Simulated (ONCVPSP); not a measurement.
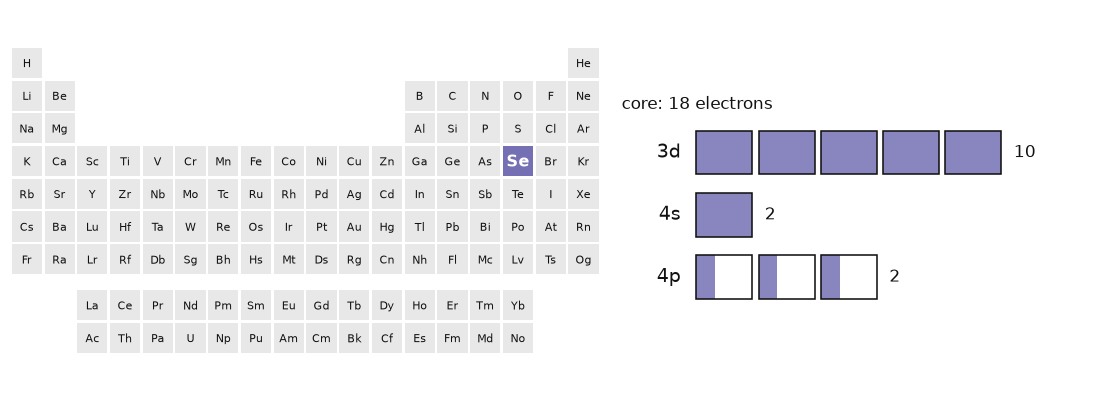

*Left, the place of selenium in the periodic table; right, the valence shells of the reference configuration: a box for each of the 2l + 1 orbitals, shaded by the share of the shell that is filled, with the electron count at the right.*

Pseudopotential generation: Se (part 1 of 2)

System: selenium (Se, Z = 34), core [Ar], reference valence 3d10 4s2 4p2 (an ion of charge +2), valence charge 16.
Method: ONCV potential, revPBE, fully relativistic, made with ONCVPSP 4.0.1.

## The input
```
# ATOM AND REFERENCE CONFIGURATION
# atsym  z   nc   nv     iexc    psfile
  Se 34.00    5    3  -102130      upf
#
#   n    l    f
    1    0    2.00
    2    0    2.00
    2    1    6.00
    3    0    2.00
    3    1    6.00
    3    2   10.00
    4    0    2.00
    4    1    2.00
#
# PSEUDOPOTENTIAL AND OPTIMIZATION
# lmax
    3
#
#   l,   rc,      ep,       ncon, nbas, qcut
    0    1.30    0.00    4    8    3.90
    1    1.75    0.00    4    7    5.50
    2    0.75    0.00    3    6   17.80
    3    1.40    0.34    4    7    9.00
#
# LOCAL POTENTIAL
# lloc, lpopt,  rc(5),   dvloc0
    4    5    0.55   -1.00
#
# VANDERBILT-KLEINMAN-BYLANDER PROJECTORs
# l, nproj, debl
    0    2    3.90
    1    2    0.60
    2    2    3.00
    3    2    0.80
#
# MODEL CORE CHARGE
# icmod, fcfact, rcfact
    3    2.75    1.25
#
# LOG DERIVATIVE ANALYSIS
# epsh1, epsh2, depsh
   -4.00    5.00    0.02
#
# OUTPUT GRID
# rlmax, drl
    6.00    0.01
#
# TEST CONFIGURATIONS
# ncnf
    4
# nvcnf
#   n    l    f
    3
    3    2   10.00
    4    0    2.00
    4    1    4.00
#
    3
    3    2   10.00
    4    0    2.00
    4    1    3.00
#
    3
    3    2   10.00
    4    0    2.00
    4    1    1.00
#
    3
    3    2   10.00
    4    0    1.00
    4    1    4.00
#
```

Hardware: 1 CPU thread, shared host.

Launched with:
```bash
oncvpspr.x < Se.dat > Se.out
```

## Log (extracts)
```
ONCVPSP  (Optimized Norm-Conservinng Vanderbilt PSeudopotential)
relativistic version 4.0.1

#   n    l    f        energy (Ha)
    1    0    2.00    -4.6028218D+02
    2    0    2.00    -5.9881939D+01
    2    1    6.00    -5.2263263D+01    -5.3797909D+01
    3    0    2.00    -8.6817870D+00
    3    1    6.00    -6.3854814D+00    -6.6013137D+00
    3    2   10.00    -2.7700821D+00    -2.8030563D+00
    4    0    2.00    -1.3803052D+00
    4    1    2.00    -9.2753786D-01    -9.4635983D-01

Reference configufation results
  iterations    21
  all-electron total energy (Ha)   -2.42913636D+03

Begin loop to  construct optimized pseudo wave functions
and semi-local pseudopoentials for all angular momenta

   Wellstate for l =  0  n =  6 kap= -1
     eigenvalue =   2.5197
     asymptotic potential =   3.0197
     half-point radius =  2.5078

Calculating optimized projector #   1

 for l=   0

    Fraction of norm inside rc  0.252063
    Optimizing pswf for qcut=   3.90 a_B^-1,  ecut=   7.60 Ha
    Residual kinetic energy error=  1.24D-02 Ha

    Energy error per electron        Cutoff
         Ha          eV             Ha
         0.01000     0.27211        7.94
         0.00100     0.02721       21.67
         0.00010     0.00272       63.60
         0.00001     0.00027       81.64

Calculating optimized projector #   2

 for l=   0

    Fraction of norm inside rc  0.048626
    Optimizing pswf for qcut=   3.90 a_B^-1,  ecut=   7.60 Ha
    Residual kinetic energy error=  5.97D-02 Ha

    Energy error per electron        Cutoff
         Ha          eV             Ha
         0.01000     0.27211       20.10
         0.00100     0.02721      120.56
         0.00010     0.00272      143.75
         0.00001     0.00027      187.96

WARNING wellstate: negative energy specified for n= 5 l=  1
WARNING scattering state with energy  0.25000000
WARNING will be used for the first projector

   Wellstate for l =  1  n =  5 kap= -2
     eigenvalue =   0.2500
     asymptotic potential =   0.7500
     half-point radius =  2.9603

Calculating optimized projector #   1

 for l=   1

    Fraction of norm inside rc  0.405388
    Optimizing pswf for qcut=   5.49 a_B^-1,  ecut=  15.09 Ha
    Residual kinetic energy error=  9.42D-05 Ha

    Energy error per electron        Cutoff
         Ha          eV             Ha
         0.01000     0.27211        5.59
         0.00100     0.02721       11.41
         0.00010     0.00272       15.00
         0.00001     0.00027       39.50

Calculating optimized projector #   2

 for l=   1

    Fraction of norm inside rc  0.131425
    Optimizing pswf for qcut=   5.49 a_B^-1,  ecut=  15.09 Ha
    Residual kinetic energy error=  1.06D-04 Ha

    Energy error per electron        Cutoff
         Ha          eV             Ha
         0.01000     0.27211        4.43
         0.00100     0.02721       11.10
         0.00010     0.00272       15.57
         0.00001     0.00027       59.82

   Wellstate for l =  1  n =  5 kap=  1
     eigenvalue =  -0.3464

Calculating optimized projector #   1

 for l=   1

    Fraction of norm inside rc  0.422323
    Optimizing pswf for qcut=   5.49 a_B^-1,  ecut=  15.09 Ha
    Residual kinetic energy error=  1.15D-04 Ha

    Energy error per electron        Cutoff
         Ha          eV             Ha
         0.01000     0.27211        4.73
         0.00100     0.02721       11.58
         0.00010     0.00272       15.74
         0.00001     0.00027       41.35

Calculating optimized projector #   2

 for l=   1

    Fraction of norm inside rc  0.133816
    Optimizing pswf for qcut=   5.49 a_B^-1,  ecut=  15.09 Ha
    Residual kinetic energy error=  1.13D-04 Ha

    Energy error per electron        Cutoff
         Ha          eV             Ha
         0.01000     0.27211        4.43
         0.00100     0.02721       11.34
         0.00010     0.00272       15.66
         0.00001     0.00027       56.82

   Wellstate for l =  2  n =  5 kap= -3
     eigenvalue =   0.2299
     asymptotic potential =   0.7299
     half-point radius =  4.8384

Calculating optimized projector #   1

 for l=   2

    Fraction of norm inside rc  0.719641
    Optimizing pswf for qcut=  17.82 a_B^-1,  ecut= 158.82 Ha
    Residual kinetic energy error=  1.31D-04 Ha

    Energy error per electron        Cutoff
         Ha          eV             Ha
         0.01000     0.27211      124.35
         0.00100     0.02721      142.74
         0.00010     0.00272      170.48

Calculating optimized projector #   2

 for l=   2

    Fraction of norm inside rc  0.017655
    Optimizing pswf for qcut=  17.82 a_B^-1,  ecut= 158.82 Ha
    Residual kinetic energy error=  1.28D-05 Ha

    Energy error per electron        Cutoff
         Ha          eV             Ha
         0.01000     0.27211       93.92
         0.00100     0.02721      122.31
         0.00010     0.00272      143.31
         0.00001     0.00027      161.23

   Wellstate for l =  2  n =  5 kap=  2
     eigenvalue =   0.1969

Calculating optimized projector #   1

 for l=   2

    Fraction of norm inside rc  0.724227
    Optimizing pswf for qcut=  17.82 a_B^-1,  ecut= 158.82 Ha
    Residual kinetic energy error=  1.35D-04 Ha

    Energy error per electron        Cutoff
         Ha          eV             Ha
         0.01000     0.27211      124.62
         0.00100     0.02721      142.96
         0.00010     0.00272      179.12

Calculating optimized projector #   2

 for l=   2

    Fraction of norm inside rc  0.017457
    Optimizing pswf for qcut=  17.82 a_B^-1,  ecut= 158.82 Ha
    Residual kinetic energy error=  1.33D-05 Ha

    Energy error per electron        Cutoff
         Ha          eV             Ha
         0.01000     0.27211       94.21
         0.00100     0.02721      122.57
         0.00010     0.00272      143.55
         0.00001     0.00027      161.52

   Wellstate for l =  3  n =  4 kap= -4
     eigenvalue =   0.3400
     asymptotic potential =   0.8400
     half-point radius =  3.2850

   Wellstate for l =  3  n =  5 kap= -4
     eigenvalue =   1.1400
     asymptotic potential =   1.6400
     half-point radius =  3.8162

Calculating optimized projector #   1

 for l=   3

    Fraction of norm inside rc  0.029597
    Optimizing pswf for qcut=   9.00 a_B^-1,  ecut=  40.51 Ha
    Residual kinetic energy error=  5.81D-06 Ha

    Energy error per electron        Cutoff
         Ha          eV             Ha
         0.01000     0.27211        9.80
         0.00100     0.02721       21.34
         0.00010     0.00272       30.97
         0.00001     0.00027       38.70

Calculating optimized projector #   2

 for l=   3

    Fraction of norm inside rc  0.054346
    Optimizing pswf for qcut=   9.00 a_B^-1,  ecut=  40.51 Ha
    Residual kinetic energy error=  2.08D-05 Ha

    Energy error per electron        Cutoff
         Ha          eV             Ha
         0.01000     0.27211       15.20
         0.00100     0.02721       26.75
         0.00010     0.00272       35.66
         0.00001     0.00027       43.32

   Wellstate for l =  3  n =  4 kap=  3
     eigenvalue =   0.3400

   Wellstate for l =  3  n =  5 kap=  3
     eigenvalue =   1.1399

Calculating optimized projector #   1

 for l=   3

    Fraction of norm inside rc  0.029620
    Optimizing pswf for qcut=   9.00 a_B^-1,  ecut=  40.51 Ha
    Residual kinetic energy error=  5.84D-06 Ha

    Energy error per electron        Cutoff
         Ha          eV             Ha
         0.01000     0.27211        9.82
         0.00100     0.02721       21.36
         0.00010     0.00272       30.99
         0.00001     0.00027       38.72

Calculating optimized projector #   2

 for l=   3

    Fraction of norm inside rc  0.054395
    Optimizing pswf for qcut=   9.00 a_B^-1,  ecut=  40.51 Ha
    Residual kinetic energy error=  2.10D-05 Ha

    Energy error per electron        Cutoff
         Ha          eV             Ha
         0.01000     0.27211       15.09
         0.00100     0.02721       26.77
         0.00010     0.00272       35.68
         0.00001     0.00027       43.34

Construct Vanderbilt / Kleinmman-Bylander projectors

B matrix Hermiticity error, ll=  0  kap= -1
   1   2   -2.5217D-04

  Orthonormal projector coefficients  2.9889E+01  4.1977E+00

B matrix Hermiticity error, ll=  1  kap= -2
   1   2    7.2702D-05

  Orthonormal projector coefficients  1.0558E+01  7.3718E-01

B matrix Hermiticity error, ll=  1  kap=  1
   1   2    7.5397D-05

  Orthonormal projector coefficients  1.0791E+01  6.9169E-01

B matrix Hermiticity error, ll=  2  kap= -3
   1   2   -3.3851D-04

  Orthonormal projector coefficients -1.5543E+01 -5.8770E+00

B matrix Hermiticity error, ll=  2  kap=  2
   1   2   -3.4289D-04

  Orthonormal projector coefficients -1.5680E+01 -5.9303E+00

B matrix Hermiticity error, ll=  3  kap= -4
   1   2    6.3756D-06

  Orthonormal projector coefficients -1.8892E+01 -6.4631E+00

B matrix Hermiticity error, ll=  3  kap=  3
   1   2    6.3810D-06

  Orthonormal projector coefficients -1.8179E+01 -6.3967E+00

 Orthonormal scalar projector coefficients, l =  1
  1.0633E+01  7.1954E-01  5.4194E-03  5.9940E-05

 Orthonormal spin-orbit projector coefficients, l =  1
 -3.5291E-01  1.8035E-01  5.0988E-02 -3.0632E-03

 Orthonormal scalar projector coefficients, l =  2
 -1.5598E+01 -5.8983E+00 -1.0399E-05 -7.3704E-06

 Orthonormal spin-orbit projector coefficients, l =  2
  5.8232E-02  2.0996E-02 -1.9570E-03 -1.3097E-03

 Orthonormal scalar projector coefficients, l =  3
 -1.8586E+01 -6.4352E+00 -2.5019E-05 -1.6690E-06

 Orthonormal spin-orbit projector coefficients, l =  3
 -2.1642E-01 -8.2164E-03  1.6781E-03  1.8596E-04

Model core correction analysis
  based on d2Exc/dn_idn_j

d2excae - all-electron derivatives

   -3.262325D-02   -5.481740D-03   -3.457926D-03
   -5.481503D-03   -3.247847D-02   -2.888279D-02
   -3.457826D-03   -2.888229D-02   -2.956049D-02

d2excps - pseudofunction derivatives with no core correction

   -6.151145D-02   -6.885620D-03   -3.841926D-03
   -6.884942D-03   -4.148134D-02   -3.676139D-02
   -3.841665D-03   -3.676043D-02   -3.736841D-02

rms 2nd derivative error    1.108009E-02

rmatch, rhocmatch    0.3467  114.4121

Teter function model core charge with specified parameters

d2excps - pseudofunction derivatives with core correction

   -5.837669D-02   -6.872987D-03   -3.845509D-03
   -6.872313D-03   -4.148139D-02   -3.676150D-02
   -3.845251D-03   -3.676054D-02   -3.736847D-02

rms 2nd derivative error    1.018478E-02

Pseudoatom total energy -128.510361

Diagnostic tests using Vanderbilt-Kleinman-Bylander pseudopotentials
  relativistic with J = L +/- 1/2 projectors

   l  kap   rcore       rmatch      e in        delta e    norm test   slope test

   0  -1   1.3003084   1.3397886  -1.3803052  -0.0000014   1.0000606   1.0000336
   0  -1   1.3003084   1.3397886   2.5196948   0.0000234   1.0004082   1.0004082

   1  -2   1.7536601   1.8069050  -0.9275379  -0.0000043   1.0000491   1.0001184
   1   1   1.7536601   1.8069050  -0.9463598   0.0000045   1.0000528   1.0000470
   1  -2   1.7536601   1.8069050   0.2500000   0.0000036   1.0001534   1.0001534
   1   1   1.7536601   1.8069050   0.2409376   0.0000038   1.0001542   1.0001542

   2  -3   0.7544494   0.7773561  -2.7700821  -0.0002970   1.0002562   1.0003190
   2   2   0.7544494   0.7773561  -2.8030563  -0.0000865   1.0002936   1.0001508
   2  -3   0.7544494   0.7773561   0.2299179  -0.0000898   1.0005901   1.0005901
   2   2   0.7544494   0.7773561   0.2286523  -0.0000844   1.0005952   1.0005952

   3  -4   1.4054653   1.4481383   0.3400000   0.0000469   1.0000791   1.0000791
   3   3   1.4054653   1.4481383   0.3399463   0.0000670   1.0000818   1.0000818
   3  -4   1.4054653   1.4481383   1.1400000   0.0000590   1.0001254   1.0001254
   3   3   1.4054653   1.4481383   1.1399280   0.0000764   1.0001245   1.0001245

Diagnostic tests using Vanderbilt-Kleinman-Bylander pseudopotentials
  relativistic with scalar and spin-orbit non-local projectors

   l  kap   rcore       rmatch      e in        delta e    norm test   slope test

   0  -1   1.3003084   1.3397886  -1.3803052  -0.0000014   1.0000606   1.0000336
   0  -1   1.3003084   1.3397886   2.5196948   0.0000234   1.0004082   1.0004082

   1  -2   1.7536601   1.8069050  -0.9275379  -0.0000200   1.0000553   0.9999002
   1   1   1.7536601   1.8069050  -0.9463598  -0.0000132   1.0000605   0.9998623
   1  -2   1.7536601   1.8069050   0.2500000  -0.0001419   1.0002229   1.0002229
   1   1   1.7536601   1.8069050   0.2409376  -0.0001542   1.0002287   1.0002287
```

(Continued in part 2.) Outcome of the run: generated, with a ghost state.

Run time: the ONCVPSP run behind this took 5.4 s on one thread (processor not recorded).
